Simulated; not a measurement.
## Geometry relaxation of CH$_{9}$BN$_{2}$S

System: CH$_{9}$BN$_{2}$S.
Method: RKS PBE/def2-SVP.

The input holds or restrains some coordinates. It belongs to a series of runs on one base structure; here: pulled along the bonds that form and break, towards end B. Figures and captions count atoms from 1; the log counts them from 0 in places.

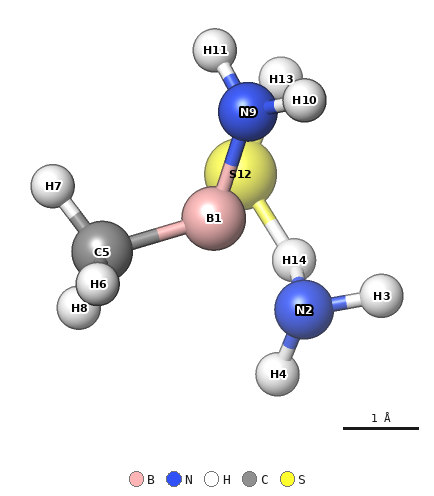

The input geometry (ball-and-stick view, seen at a tilt; atoms are numbered from 1 in the order of the input). Bond lengths as drawn: B–C 1.60 Å, B–N 1.55 Å, C–H 1.11 Å, H–N 1.06 to 1.15 Å and H–S 1.40 to 1.42 Å.

**The input**
```yaml
crystal:
  periodic: [false, false, false]
  atoms:
    - { symbol: B, position_ang: [0.0, 0.0, 0.0] }
    - { symbol: "N", position_ang: [0.0, 0.0, 1.9] }
    - { symbol: H, position_ang: [-0.877, -0.2713, 2.43] }
    - { symbol: H, position_ang: [0.877, 0.2713, 2.43] }
    - { symbol: C, position_ang: [1.3856, 0.0, -0.8] }
    - { symbol: H, position_ang: [1.7152, -1.0462, -0.9702] }
    - { symbol: H, position_ang: [1.2491, 0.508, -1.7774] }
    - { symbol: H, position_ang: [2.1552, 0.5381, -0.2082] }
    - { symbol: "N", position_ang: [-1.3423, 0.0, -0.775] }
    - { symbol: H, position_ang: [-2.0112, -0.8164, -0.6764] }
    - { symbol: H, position_ang: [-1.5914, 0.8164, -1.4036] }
    - { symbol: S, position_ang: [-0.6372, 1.9782, 0.6906] }
    - { symbol: H, position_ang: [-1.9264, 2.2463, 0.2151] }
    - { symbol: H, position_ang: [-0.3497, 1.0857, 1.7562] }
basis:
  gaussian: { orbitals: def2-SVP }
hamiltonian:
  xc: pbe
relax:
  f_tol: 0.15
  max_steps: 25
  restrain:
    - { distance: [0, 11], at: 1.89, k: 30.0 }
    - { distance: [13, 1], at: 1.06, k: 30.0 }
    - { distance: [0, 1], at: 2.75, k: 30.0 }
    - { distance: [13, 11], at: 2.6, k: 30.0 }
```

Command:
```bash
dft run input.yaml --threads 4 --pin off --max-ram 5120MiB --backend cpu --events-out ev --progress --plain --runs-dir out
```

**What the program printed**
```
The last accepted step is kept in [file] (removed where the run ends without a failure and the disk answers)
Engine: dft, x86_64-unknown-linux-gnu
Functional definition: PBE
  parameter kappa = 0.804
  parameter beta = 0.06672455060314922
  exchange = pbe_x(kappa = kappa, mu = beta*pi^2/3)
  correlation = pbe_c(beta = beta)
1383 factors; their error is unknown
mean field evaluation 1: about -15638.0546 eV, gradient 8.9e1 eV
mean field evaluation 2: about -15564.0451 eV, gradient 1.7e2 eV
mean field evaluation 4: about -15654.6692 eV, gradient 1.4e1 eV
mean field evaluation 8: about -15655.1957 eV, gradient 3.1e-1 eV
mean field evaluation 16: about -15655.1284 eV, gradient 2.3e-3 eV
mean field -15655.12841592 eV, -575.3153578577 hartree, gradient 2.3e-5 eV, S^2 0.000000; 0 other end points of the search recorded, 0 dependent functions left out
the calculation of the forces begins
reference -15655.12845322 eV, -575.3153592287 hartree; 25, 25 occupied and 94, 94 virtual orbitals, 1383 factors
relax step   1: F+E_penalty+E_count = -15655.12841592 eV  Δ(F+E_penalty+E_count) = +0.000e0 eV  max|allowed force component| = 6.238e0 eV/Å  E_restraint = 33.21534176 eV  max|allowed force component, restraints' pulls added| = 3.293e1 eV/Å  Δτ_max = 0.0000 Å  (30 SCF iters, accepted)
  distance B 0 - S 11 = 2.1900 Å
  distance H 13 - N 1 = 1.1497 Å
  distance B 0 - N 1 = 1.9000 Å
  distance H 13 - S 11 = 1.4194 Å
these checks for a lower state are left out or cut short: starts, cluster_reference, orbital_swaps, neighbouring_geometries, increment
1383 factors; their error is unknown
mean field -15656.33048243 eV, -575.3595329874 hartree, gradient 9.9e-6 eV, S^2 0.000000; 0 other end points of the search recorded, 0 dependent functions left out
[... from here on the field's lines of each further geometry are left out, up to the last ...]
relax step   2: F+E_penalty+E_count = -15656.33048243 eV  Δ(F+E_penalty+E_count) = -1.202e0 eV  max|allowed force component| = 2.874e0 eV/Å  E_restraint = 16.09666438 eV  max|allowed force component, restraints' pulls added| = 2.172e1 eV/Å  Δτ_max = 0.1983 Å  (35 SCF iters, accepted)
relax step   3: F+E_penalty+E_count = -15656.62673814 eV  Δ(F+E_penalty+E_count) = -2.963e-1 eV  max|allowed force component| = 2.945e0 eV/Å  E_restraint = 5.50079053 eV  max|allowed force component, restraints' pulls added| = 1.263e1 eV/Å  Δτ_max = 0.1948 Å  (36 SCF iters, accepted)
relax step   4: F+E_penalty+E_count = -15657.05651437 eV  Δ(F+E_penalty+E_count) = -4.298e-1 eV  max|allowed force component| = 2.502e0 eV/Å  E_restraint = 0.97356374 eV  max|allowed force component, restraints' pulls added| = 5.155e0 eV/Å  Δτ_max = 0.1947 Å  (36 SCF iters, accepted)
relax step   5: F+E_penalty+E_count = -15658.12714333 eV  Δ(F+E_penalty+E_count) = -1.071e0 eV  max|allowed force component| = 2.331e0 eV/Å  E_restraint = 0.01668717 eV  max|allowed force component, restraints' pulls added| = 2.045e0 eV/Å  Δτ_max = 0.1945 Å  (36 SCF iters, accepted)
relax step   6: F+E_penalty+E_count = -15658.88441672 eV  Δ(F+E_penalty+E_count) = -7.573e-1 eV  max|allowed force component| = 1.467e0 eV/Å  E_restraint = 0.01275672 eV  max|allowed force component, restraints' pulls added| = 1.467e0 eV/Å  Δτ_max = 0.1946 Å  (29 SCF iters, accepted)
relax step   7: F+E_penalty+E_count = -15659.17698613 eV  Δ(F+E_penalty+E_count) = -2.926e-1 eV  max|allowed force component| = 1.037e0 eV/Å  E_restraint = 0.00508379 eV  max|allowed force component, restraints' pulls added| = 1.037e0 eV/Å  Δτ_max = 0.2000 Å  (29 SCF iters, accepted)
relax step   8: F+E_penalty+E_count = -15659.38658005 eV  Δ(F+E_penalty+E_count) = -2.096e-1 eV  max|allowed force component| = 9.643e-1 eV/Å  E_restraint = 0.00709066 eV  max|allowed force component, restraints' pulls added| = 9.643e-1 eV/Å  Δτ_max = 0.1949 Å  (28 SCF iters, accepted)
relax step   9: F+E_penalty+E_count = -15659.41457470 eV  Δ(F+E_penalty+E_count) = -2.799e-2 eV  max|allowed force component| = 1.984e0 eV/Å  E_restraint = 0.00704763 eV  max|allowed force component, restraints' pulls added| = 1.984e0 eV/Å  Δτ_max = 0.2000 Å  (36 SCF iters, accepted)
relax step  10: F+E_penalty+E_count = -15659.51095963 eV  Δ(F+E_penalty+E_count) = -9.638e-2 eV  max|allowed force component| = 8.942e-1 eV/Å  E_restraint = 0.00440083 eV  max|allowed force component, restraints' pulls added| = 8.942e-1 eV/Å  Δτ_max = 0.1934 Å  (29 SCF iters, accepted)
relax step  11: F+E_penalty+E_count = -15659.54664875 eV  Δ(F+E_penalty+E_count) = -3.569e-2 eV  max|allowed force component| = 4.853e-1 eV/Å  E_restraint = 0.00537132 eV  max|allowed force component, restraints' pulls added| = 1.606e-1 eV/Å  Δτ_max = 0.2000 Å  (30 SCF iters, accepted)
the calculation of the forces begins
reference -15659.55175873 eV, -575.4779127080 hartree; 25, 25 occupied and 94, 94 virtual orbitals, 1383 factors
relax step  12: F+E_penalty+E_count = -15659.55172008 eV  Δ(F+E_penalty+E_count) = -5.071e-3 eV  max|allowed force component| = 4.631e-1 eV/Å  E_restraint = 0.00556173 eV  max|allowed force component, restraints' pulls added| = 5.573e-2 eV/Å  Δτ_max = 0.0768 Å  (29 SCF iters, accepted)
```

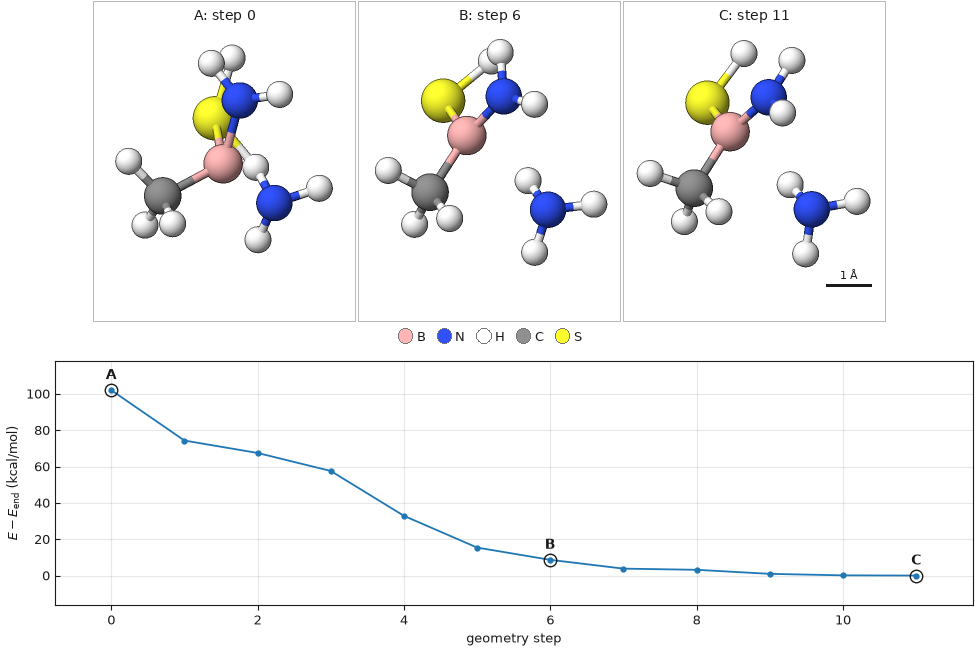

Frames of the restrained relaxation (ball-and-stick view, seen at a tilt) above the curves, on which the letters mark them (the first geometry is step 0 here and step 1 in the log).

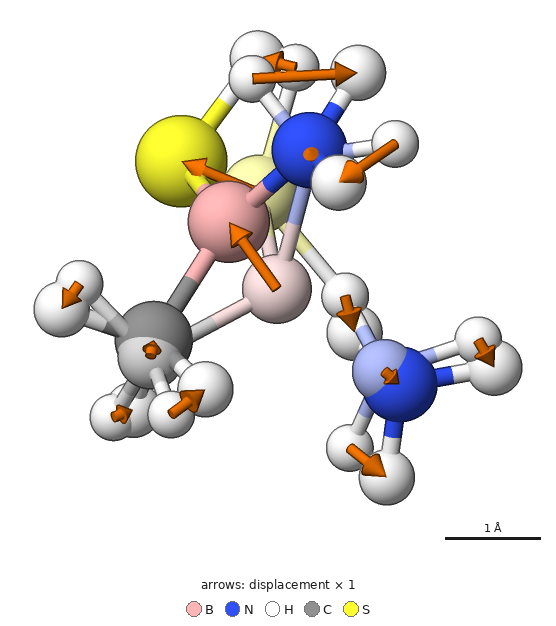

Start (faint) and end (solid) with the displacements as orange arrows, at true length (ball-and-stick view, seen at a tilt). The two geometries are laid on each other by the best rigid fit. H11 moves most after the best rigid fit: 1.13 Å. Largest moves by element: H 1.13 Å, S 0.91 Å, B 0.89 Å, N 0.23 Å, C 0.21 Å. Distances before and after: S12–H14 1.419 → 2.600 Å, B1–S12 2.190 → 1.881 Å, B1–N9 1.550 → 1.410 Å, N2–H14 1.150 → 1.044 Å. Bonds break: S12–H14 (1.42 → 2.60 Å). Among the angles that change: N9–B1–S12 84.6° → 120.0°, H3–N2–H4 120.0° → 105.2°, H3–N2–H14 93.0° → 105.3°. After 11 geometry steps the energy has fallen by 102.0 kcal/mol. The largest force component goes from 6.2 to 0.46 eV/Å. (Atoms are counted from 1 in the order of the input.)

```
  distance B 0 - S 11 = 1.8806 Å
  distance H 13 - N 1 = 1.0443 Å
  distance B 0 - N 1 = 2.7559 Å
  distance H 13 - S 11 = 2.6001 Å
1383 factors; their error is unknown
mean field -15659.55172008 eV, -575.4779112875 hartree, gradient 8.6e-6 eV, S^2 0.000000; 1 other end points of the search recorded, 0 dependent functions left out
the calculation of the forces begins
reference -15659.55175873 eV, -575.4779127080 hartree; 25, 25 occupied and 94, 94 virtual orbitals, 1383 factors
Total energy: -15659.55175873 eV, -575.4779127080 hartree
Atom 0 at    -0.230546     0.679096    -0.529873 Å, force    -0.061300     0.304437    -0.079627 eV/Å
Atom 1 at    -0.005343    -0.088147     2.107458 Å, force    -0.047435     0.410712     0.158029 eV/Å
Atom 2 at    -0.773228    -0.405911     2.716660 Å, force     0.001826     0.004807    -0.011559 eV/Å
Atom 3 at     0.854665    -0.247115     2.651617 Å, force     0.007704     0.006126     0.006541 eV/Å
Atom 4 at     1.234206     0.131774    -0.772265 Å, force     0.027956     0.031374    -0.055733 eV/Å
Atom 5 at     1.274986    -0.975286    -0.726321 Å, force    -0.010468    -0.003185     0.004549 eV/Å
Atom 6 at     1.587075     0.441526    -1.780772 Å, force     0.005665    -0.006940    -0.002347 eV/Å
Atom 7 at     1.968165     0.525588    -0.041536 Å, force    -0.014684    -0.004102     0.001723 eV/Å
Atom 8 at    -1.384146    -0.039997    -0.902697 Å, force    -0.011263    -0.009059     0.017673 eV/Å
Atom 9 at    -1.331739    -1.028471    -1.148624 Å, force     0.004258    -0.011623     0.012860 eV/Å
Atom 10 at    -2.337700     0.293304    -0.770131 Å, force     0.002654     0.006669    -0.029676 eV/Å
Atom 11 at    -0.370680     2.486210    -0.028613 Å, force     0.064858    -0.250804    -0.036874 eV/Å
Atom 12 at    -1.729383     2.588062    -0.016210 Å, force    -0.017173    -0.015301    -0.015300 eV/Å
Atom 13 at    -0.109431     0.949467     2.052408 Å, force     0.047402    -0.463111     0.029741 eV/Å
Dipole moment:    -0.380958    -0.351172     0.282516 e Å
```

**Trajectory as extended XYZ (Å, eV, eV/Å), 8 of the 12 frames kept, from step=1 to step=12**
```
14
Properties=species:S:1:pos:R:3:forces:R:3 step=1 energy=-15655.12842
B     0.0000    0.0000    0.0000   -2.6983   3.1548  -0.2934
N     0.0000    0.0000    1.9000    0.9123  -2.0568   0.2558
H    -0.8770   -0.2713    2.4300    1.5494  -0.3678  -0.2282
H     0.8770    0.2713    2.4300   -0.9348  -1.4467  -0.1994
C     1.3856    0.0000   -0.8000   -0.2210  -0.2911   1.2502
H     1.7152   -1.0462   -0.9702    0.1884   0.0085  -0.1235
H     1.2491    0.5080   -1.7774   -0.0709  -0.1050   0.1593
H     2.1552    0.5381   -0.2082    0.2408  -0.1184  -0.1961
N    -1.3423    0.0000   -0.7750    0.0322  -2.8915   0.4472
H    -2.0112   -0.8164   -0.6764    0.7851   1.2479  -0.7866
H    -1.5914    0.8164   -1.4036    0.2485  -1.5702   1.1322
S    -0.6372    1.9782    0.6906   -0.4672   6.2383  -3.5032
H    -1.9264    2.2463    0.2151    0.8099  -0.2974   0.2656
H    -0.3497    1.0857    1.7562   -0.3745  -1.5046   1.8200
14
Properties=species:S:1:pos:R:3:forces:R:3 step=3 energy=-15656.62674
B    -0.0819    0.2270   -0.2465   -0.8108   2.1208   0.9625
N     0.0156   -0.0544    2.1395   -0.2889   0.4702  -2.9446
H    -0.8805   -0.3068    2.4855   -0.4138  -1.8517   2.0060
H     0.9002    0.2435    2.4847    1.2223  -1.1996   1.8862
C     1.3845    0.0008   -0.7933   -0.3458  -0.0169   0.5354
H     1.7134   -1.0459   -0.9695   -0.1697   0.0621   0.0370
H     1.2565    0.5050   -1.7769    0.3638  -0.0603  -0.0848
H     2.1584    0.5373   -0.2106    0.0543  -0.0051  -0.0840
N    -1.3618   -0.0369   -0.8071   -0.5593  -1.3869  -0.9124
H    -2.0047   -0.8170   -0.6900    0.1727  -0.1784  -0.6021
H    -1.6060    0.7866   -1.3881   -0.7192  -0.9232   0.5465
S    -0.6003    2.1368    0.3340    2.0630   1.7470  -0.0253
H    -1.9440    2.2386    0.2021   -0.1263  -0.6080  -0.0914
H    -0.3023    0.8956    2.0474   -0.4423   1.8299  -1.2290
14
Properties=species:S:1:pos:R:3:forces:R:3 step=4 energy=-15657.05651
B    -0.1106    0.3549   -0.3423   -0.2827   0.9056   1.0111
N     0.0182   -0.0755    2.2183   -0.6162   1.4382  -2.5024
H    -0.8865   -0.3652    2.5407    0.1734  -1.8186   1.7914
H     0.9309    0.2050    2.5343    0.6863  -1.4224   1.6513
C     1.3758    0.0069   -0.7862   -0.5075   0.2848   0.2350
H     1.7021   -1.0421   -0.9651   -0.3829   0.1106   0.1467
H     1.2706    0.5033   -1.7806    0.5259  -0.0713  -0.1431
H     2.1582    0.5388   -0.2123    0.0296   0.0367  -0.0464
N    -1.3760   -0.0557   -0.8377    0.0670  -0.5310  -0.6626
H    -2.0015   -0.8343   -0.7031    0.0483  -0.5027  -0.4224
H    -1.6431    0.7690   -1.3837   -1.2123  -0.5776   0.1278
S    -0.5488    2.2084    0.1603    1.1005   1.1263   0.0117
H    -1.9331    2.2174    0.2038    0.6288  -0.4841  -0.0460
H    -0.3093    0.8793    2.1647   -0.2581   1.5055  -1.1520
14
Properties=species:S:1:pos:R:3:forces:R:3 step=6 energy=-15658.88442
B    -0.1649    0.5325   -0.4497    0.0331  -0.2678  -0.0334
N    -0.0382    0.0043    2.2469   -0.2609   1.0614  -1.2455
H    -0.7520   -0.5366    2.7106   -0.1218  -0.4644   0.6525
H     0.8850   -0.0107    2.6662    0.1796  -0.2832   0.4869
C     1.3193    0.0819   -0.7905   -0.0389  -0.0011  -0.2647
H     1.5383   -1.0082   -0.8789   -0.2654   0.1814   0.1245
H     1.4103    0.4950   -1.8337    0.1682  -0.1660   0.2138
H     2.1284    0.5558   -0.1992   -0.1013  -0.0015   0.0746
N    -1.3881   -0.0755   -0.9125    0.6324   1.4670  -0.0310
H    -1.8375   -0.9650   -0.8095    0.0954  -0.7848  -0.1186
H    -1.9561    0.6779   -1.3085   -0.6654  -0.4865   0.2104
S    -0.3876    2.3592   -0.0275   -0.6247  -0.1097   0.0274
H    -1.7595    2.2067    0.1915    0.7830   0.2651  -0.1064
H    -0.3505    0.9929    2.2059    0.1867  -0.4100   0.0096
14
Properties=species:S:1:pos:R:3:forces:R:3 step=7 energy=-15659.17699
B    -0.1929    0.6019   -0.4851   -0.1931  -0.3767  -0.0917
N    -0.0052   -0.0564    2.1721   -0.5346   0.7928  -0.7292
H    -0.7341   -0.4771    2.7574    0.2351   0.0093   0.2219
H     0.9253   -0.1330    2.5787    0.1024  -0.1218   0.3756
C     1.2926    0.1009   -0.7222    0.0012  -0.0054  -0.4770
H     1.4595   -1.0021   -0.7413   -0.2424   0.2162   0.0935
H     1.4855    0.4552   -1.7735    0.1359  -0.1417   0.2497
H     2.0805    0.5598   -0.0917   -0.1339   0.0231   0.0668
N    -1.4025   -0.0436   -0.9127    0.0831   1.0372   0.0256
H    -1.7071   -1.0167   -0.8997    0.3305   0.0352  -0.1689
H    -2.1089    0.6546   -1.1964   -0.1296  -0.8060   0.2603
S    -0.4348    2.4308   -0.0887   -0.4038  -0.2229   0.1005
H    -1.7925    2.2740    0.1554    0.5797   0.2413  -0.1091
H    -0.2187    0.9620    2.0588    0.1696  -0.6806   0.1821
14
Properties=species:S:1:pos:R:3:forces:R:3 step=9 energy=-15659.41458
B    -0.2316    0.7083   -0.5176    0.1759  -0.1148  -0.3686
N     0.0719   -0.0694    2.1066   -0.1596   0.3615   0.1479
H    -0.7111   -0.4858    2.6310   -0.0223   0.0828   0.0048
H     0.8808   -0.1308    2.7408    0.0420  -0.0136  -0.0313
C     1.1977    0.1072   -0.7498    0.6004   0.1808   0.1200
H     1.2192   -1.0029   -0.7153   -0.1127   0.0973   0.0007
H     1.5277    0.4174   -1.7646    0.0783  -0.0313  -0.0730
H     1.9586    0.4749   -0.0362    0.0695   0.0003   0.0242
N    -1.3228   -0.0361   -1.0076   -1.9842   0.3425   0.3369
H    -1.3598   -1.0694   -1.0075    0.2265   0.5925  -0.1329
H    -2.2837    0.3940   -0.9996    0.9919  -0.6684   0.0026
S    -0.4023    2.5164   -0.0383   -0.0803  -0.3636  -0.0158
H    -1.7593    2.5360    0.1389    0.1142  -0.0007  -0.0968
H    -0.1383    0.9504    2.0304    0.0603  -0.4654   0.0813
14
Properties=species:S:1:pos:R:3:forces:R:3 step=10 energy=-15659.51096
B    -0.2117    0.6891   -0.5464   -0.4354   0.0753  -0.0456
N    -0.0318   -0.0774    2.0962    0.1627   0.3234   0.5568
H    -0.7697   -0.4203    2.7453    0.3695   0.1570  -0.2171
H     0.8792   -0.2077    2.5929   -0.5920   0.0650  -0.2170
C     1.2496    0.1330   -0.7604    0.0485  -0.1110  -0.2732
H     1.2629   -0.9766   -0.7066    0.0229   0.0555   0.0004
H     1.5909    0.4181   -1.7842    0.0398  -0.0316   0.1080
H     2.0006    0.5156   -0.0419   -0.0576   0.0416  -0.0016
N    -1.3754   -0.0327   -0.9300   -0.1586  -0.2878   0.0648
H    -1.3492   -1.0577   -1.1141   -0.0438   0.8942   0.1605
H    -2.3273    0.3545   -0.8154    0.5355  -0.3559  -0.1193
S    -0.3745    2.4963   -0.0511   -0.0250  -0.2861  -0.0165
H    -1.7328    2.5158    0.0888    0.0526   0.0463  -0.0589
H    -0.1639    0.9602    2.0379    0.0808  -0.5859   0.0588
14
Properties=species:S:1:pos:R:3:forces:R:3 step=12 energy=-15659.55172
B    -0.2305    0.6791   -0.5299   -0.0613   0.3044  -0.0796
N    -0.0053   -0.0881    2.1075   -0.0474   0.4107   0.1580
H    -0.7732   -0.4059    2.7167    0.0018   0.0048  -0.0116
H     0.8547   -0.2471    2.6516    0.0077   0.0061   0.0065
C     1.2342    0.1318   -0.7723    0.0280   0.0314  -0.0557
H     1.2750   -0.9753   -0.7263   -0.0105  -0.0032   0.0045
H     1.5871    0.4415   -1.7808    0.0057  -0.0069  -0.0023
H     1.9682    0.5256   -0.0415   -0.0147  -0.0041   0.0017
N    -1.3841   -0.0400   -0.9027   -0.0113  -0.0091   0.0177
H    -1.3317   -1.0285   -1.1486    0.0043  -0.0116   0.0129
H    -2.3377    0.2933   -0.7701    0.0027   0.0067  -0.0297
S    -0.3707    2.4862   -0.0286    0.0649  -0.2508  -0.0369
H    -1.7294    2.5881   -0.0162   -0.0172  -0.0153  -0.0153
H    -0.1094    0.9495    2.0524    0.0474  -0.4631   0.0297
```

**Summary**

| quantity | value |
| --- | --- |
| outcome | converged under the restraints of the input |
| total energy | −15659.5518 eV |
| mean-field energy | −15659.5518 eV |
| largest force (length of the vector) at the end, held atoms and coordinates included | 0.466 eV/Å |
| hardware | 4 threads of Intel Xeon (Granite Rapids), 16 GiB of memory available, shared host |
| wall time | 9.7 s (CPU time 34 s) |
| peak memory | 0.18 GiB |
